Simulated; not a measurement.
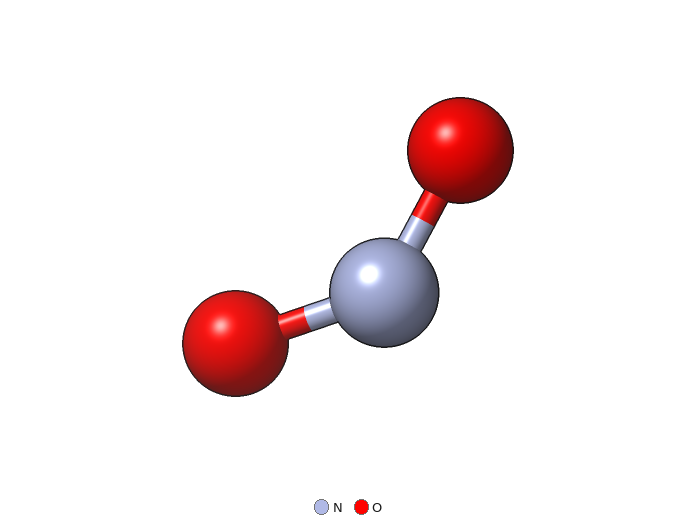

Starting geometry of the run.

Input:

```yaml
crystal:
  periodic: [false, false, false]
  atoms:
    - {symbol: N, position_ang: [-0.000000, -0.000000, 0.316895]}
    - {symbol: O, position_ang: [0.000000, 1.091864, -0.137681]}
    - {symbol: O, position_ang: [-0.000000, -1.091864, -0.137681]}
basis:
  gaussian: {orbitals: def2-SVP}
magnetization: {spin_polarized: true, initial_magnetization: 1}
hamiltonian: {xc: {name: revPBE}}
md: {timestep: 0.5 fs, n_steps: 30, ensemble: nve, temperature: 700, initial_velocities: maxwell_boltzmann, seed: 409}
```

It was started with:

```sh
dft run in.yaml --threads 2 --pin off --events-out ev --progress --plain --max-ram 32768MiB --backend cpu
```

Output (its end):

```
mean field -5575.17765651 eV, -204.8839998858 hartree, gradient 2.1e-5 eV, S^2 0.751621; 1 other end points of the search recorded, 0 dependent functions left out
the calculation of the forces begins
reference -5575.17766829 eV, -204.8840003183 hartree; 12, 11 occupied and 30, 31 virtual orbitals, 458 factors
md step    30: t =    15.00 fs  T =   113.8 K  F+E_penalty+E_count = -5575.17765651 eV  E_kin = 0.014715 eV  conserved = -5575.16294105 eV  (30 SCF iters)
Total energy: -5575.17766829 eV, -204.8840003183 hartree
Atom 0 at     0.000000     0.024079     0.319474 Å, force    -0.000000    -2.798187    -0.639725 eV/Å
Atom 1 at    -0.000000     1.138324    -0.134760 Å, force    -0.000000    -0.592984    -0.235623 eV/Å
Atom 2 at    -0.000000    -1.159404    -0.142860 Å, force     0.000000     3.391171     0.875348 eV/Å
Dipole moment:     0.000000     0.055236     0.033964 e Å
```

Self-consistency was reached.

The run behind this (3 atoms in its input) took 17 s of wall time on 2 threads of AMD EPYC 7R13. The host was shared, and the program was a development build.
